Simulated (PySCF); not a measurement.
**C2H4ClSi2 (charge −1): NMR shielding calculation**

The run: NMR shielding calculation of C2H4ClSi2, charge −1, SMILES [SiH3]C#C[SiH-]Cl. Method and program: GIAO CAM-B3LYP/pcSseg-1 NMR shielding, non-relativistic, IEF-PCM chloroform (PySCF 2.14.0).

The geometry comes from this level: PBE0-D3(BJ)/def2-SVP. Figures and captions count atoms from 1; the log counts them from 0 in places.

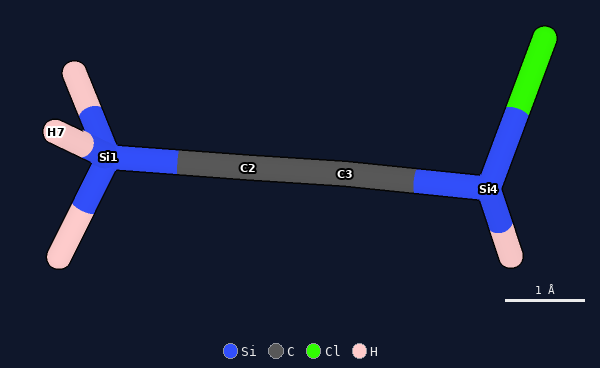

Figure 1. The structure as given in the input (stick view, seen on its broad side; atoms are numbered from 1 in the order of the input). Bond lengths as drawn: Cl–Si 2.21 Å, C–C 1.24 Å, C–Si 1.80 to 1.90 Å and H–Si 1.50 to 1.54 Å.

Input file:
```
{"job": {"kind": "nmr", "xc": "CAM-B3LYP", "basis": "pcSseg-1", "solvent": "chloroform", "pop": false}, "charge": -1, "multiplicity": 1}
Si    -2.682927    -1.684390    -1.809866
C     -1.517146    -0.354240    -1.502116
C     -0.723395     0.572923    -1.301972
Si     0.528096     1.871568    -0.714928
Cl    -0.619472     3.685863    -1.250378
H     -3.830132    -1.264054    -2.685506
H     -3.310259    -2.238697    -0.559076
H     -2.041577    -2.858299    -2.496289
H      1.354029     1.789318    -2.011779
```

The first line tells a small driver script what to run in PySCF; the rest is the geometry in Å.

Machine: 1 CPU thread, shared host.

Launched with:
```bash
OMP_NUM_THREADS=1 python <driver script> task.json out
```

The program's output:
```
coarse grid: 9528 points
cycle   1  E = -1117.7501038618  dE = -3.858e-02  |g| = 3.978e-01  |ddm| = 2.851e+00
cycle   2  E = -1117.7734221664  dE = -2.332e-02  |g| = 3.273e-01  |ddm| = 9.122e-01
cycle   3  E = -1117.7995447716  dE = -2.612e-02  |g| = 3.105e-02  |ddm| = 3.407e-01
cycle   4  E = -1117.7997242008  dE = -1.794e-04  |g| = 2.919e-02  |ddm| = 8.143e-02
cycle   5  E = -1117.7999249366  dE = -2.007e-04  |g| = 7.665e-03  |ddm| = 2.857e-02
cycle   6  E = -1117.7999436937  dE = -1.876e-05  |g| = 2.766e-03  |ddm| = 1.421e-02
cycle   7  E = -1117.7999461387  dE = -2.445e-06  |g| = 4.368e-04  |ddm| = 4.796e-03
final grid: 79504 points
cycle   8  E = -1117.8283444072  dE = -6.352e-06  |g| = 1.200e-03  |ddm| = 1.149e-02
cycle   9  E = -1117.8283446445  dE = -2.373e-07  |g| = 9.117e-04  |ddm| = 2.722e-03
cycle  10  E = -1117.8283448499  dE = -2.055e-07  |g| = 1.180e-04  |ddm| = 1.095e-03
cycle  11  E = -1117.8283448570  dE = -7.054e-09  |g| = 4.304e-05  |ddm| = 2.927e-04
cycle  12  E = -1117.8283448589  dE = -1.932e-09  |g| = 2.312e-05  |ddm| = 1.751e-04
cycle  13  E = -1117.8283448593  dE = -3.720e-10  |g| = 1.440e-05  |ddm| = 7.336e-05
```

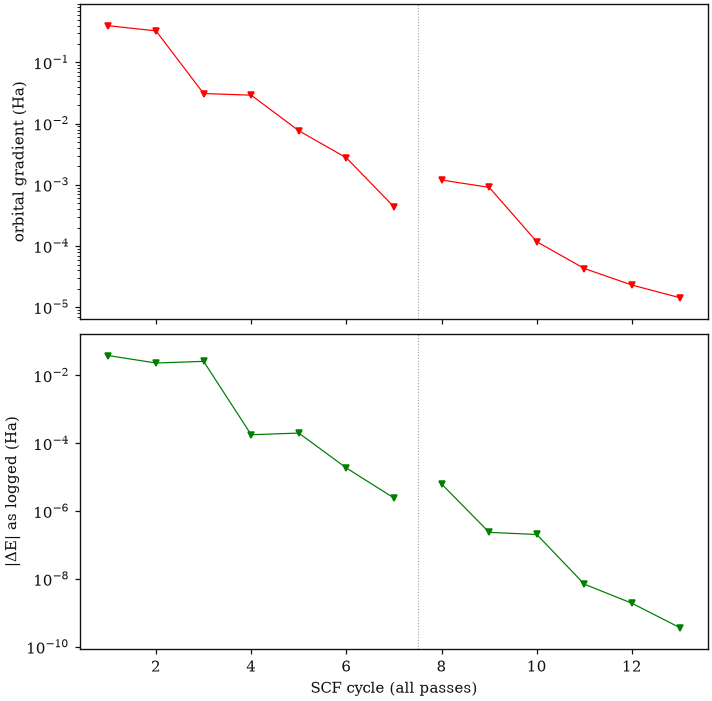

Figure 2. Convergence of the self-consistent field: orbital gradient and size of the energy change against the SCF cycle. The dotted line marks the change from a coarse to the final integration grid. The first 7 cycles use a coarse grid, the final grid takes over at cycle 8, and the field converges after 13 cycles in all.

```
converged SCF energy = -1117.8283448593

GIAO shielding tensors (ppm)
atom      isotropic    diamagn.    paramagn.     s11        s22        s33       span
  0 Si     451.721     879.605    -427.884    438.630    441.105    475.428     36.798
  1 C       74.203     258.320    -184.117     -0.410      9.443    213.576    213.986
  2 C       26.069     268.519    -242.451   -105.288    -88.239    271.733    377.021
  3 Si     343.807     877.573    -533.766    146.593    396.894    487.934    341.341
  4 Cl    1067.944    1148.680     -80.736    871.202   1071.210   1261.419    390.218
  5 H       27.210      27.018       0.192     23.987     25.759     31.885      7.898
  6 H       27.214      28.497      -1.282     23.966     25.672     32.005      8.039
  7 H       27.310      28.101      -0.790     24.130     25.611     32.190      8.060
  8 H       25.906      29.407      -3.502     22.611     25.380     29.727      7.116
```

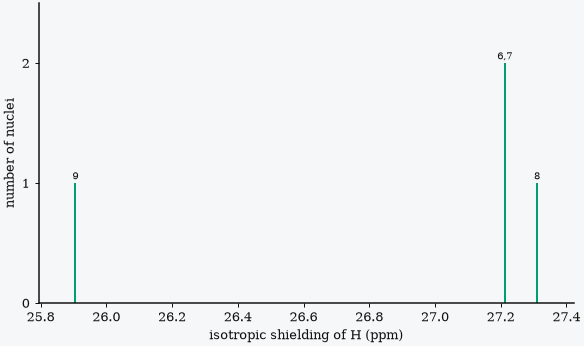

Figure 3. Isotropic shieldings of the hydrogen nuclei in this fixed geometry, labelled by atom number; shielding grows to the right, so chemical shift grows to the left. The least shielded is H9 (25.9 ppm), the most shielded H8 (27.3 ppm).

Key numbers:

```json
{"quantity": "outcome", "value": "converged"}
{"quantity": "total energy", "value": "−1117.828345 hartree"}
{"quantity": "HOMO", "value": "−5.48 eV"}
{"quantity": "LUMO", "value": "1.39 eV"}
{"quantity": "isotropic shielding, Si", "value": "343.8 to 451.7 ppm"}
{"quantity": "isotropic shielding, C", "value": "26.1 to 74.2 ppm"}
{"quantity": "isotropic shielding, Cl", "value": "1067.9 ppm"}
{"quantity": "isotropic shielding, H", "value": "25.9 to 27.3 ppm"}
{"quantity": "wall time", "value": "13 s"}
{"quantity": "peak memory", "value": "0.69 GiB"}
```

Hardware: one thread of AMD EPYC 7R43. The machine was shared with other jobs.
